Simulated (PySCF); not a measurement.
C2H4F4PSi (doublet)

```xyz
12

F     0.4335    2.7334    1.0748
C    -0.3601    1.7063    0.7547
Si    0.3028    0.3141   -0.2576
P     1.6773   -1.0914    0.8411
C    -1.2635   -0.7997   -0.5729
F    -0.9812   -2.1119   -0.4221
F    -1.7497   -0.6676   -1.8204
F    -2.2871   -0.5379    0.2607
H    -1.3193    1.7748    1.2486
H     0.7270    0.7552   -1.5933
H     2.7884   -0.2628    0.7540
H     2.0331   -1.8133   -0.2936
```

Geometry: GFN2-xTB.

The calculation used UKS B3LYP, pcH-1 on C F H P Si, non-relativistic, mean-field spin-orbit, GIAO (PySCF 2.14.0, density-fitted response routines).

Q: Predict the electron density, electron localisation function and spin density between the atoms.

A: C–F (1.34 Å): ρ is about 2.3 e/Å³ halfway; the ELF peaks at about 0.85 between the atoms: a polar covalent bond.
C–Si (1.84 Å): the density is about 0.99 e/Å³ at the midpoint; the ELF peaks at about 0.95 between the atoms: a covalent bond.
C–H (1.08 Å): ρ is about 2.1 e/Å³ halfway; the ELF climbs to about 1 towards the hydrogen, as it does in any bond to H (a covalent bond by its length).
C–Si (1.95 Å): the density is about 0.93 e/Å³ at the midpoint; the ELF peaks at about 1 between the atoms (a covalent bond).
The unpaired spin (1 electron) lies mostly on C2 (about 0.7), F1 (about 0.1) and Si3 (about 0.1), in electrons by Hirshfeld's partition.

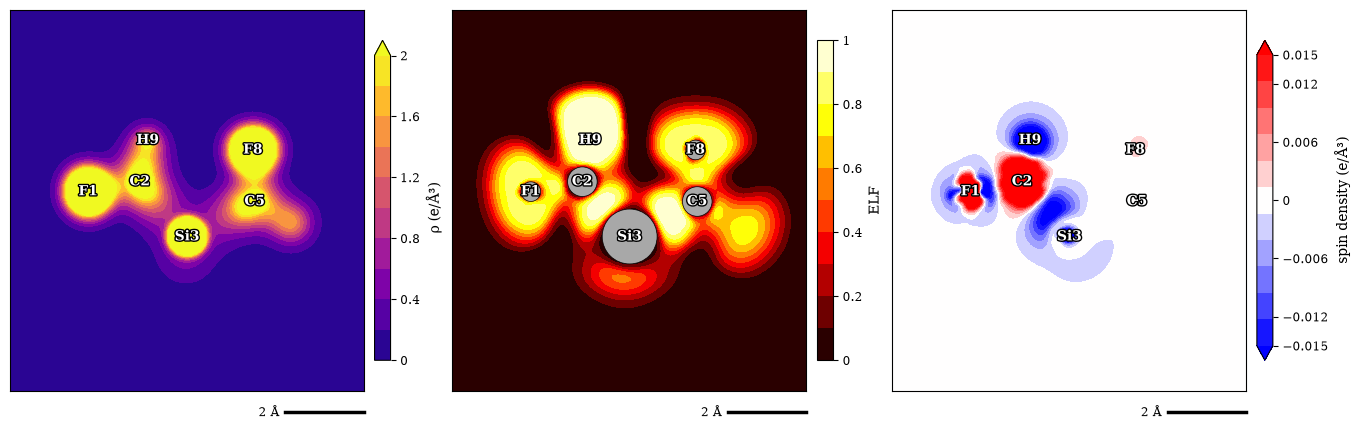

Computed electron density, electron localisation function and spin density on the plane of atoms F1, C2 and Si3, in this order. Grey discs cover the atomic cores in the ELF map. 

Timing: the PySCF run behind this (12 atoms in its input) took 82 s of wall time on one thread of Arm Neoverse V1, with a peak memory of 0.92 GiB. The host was shared with other jobs.
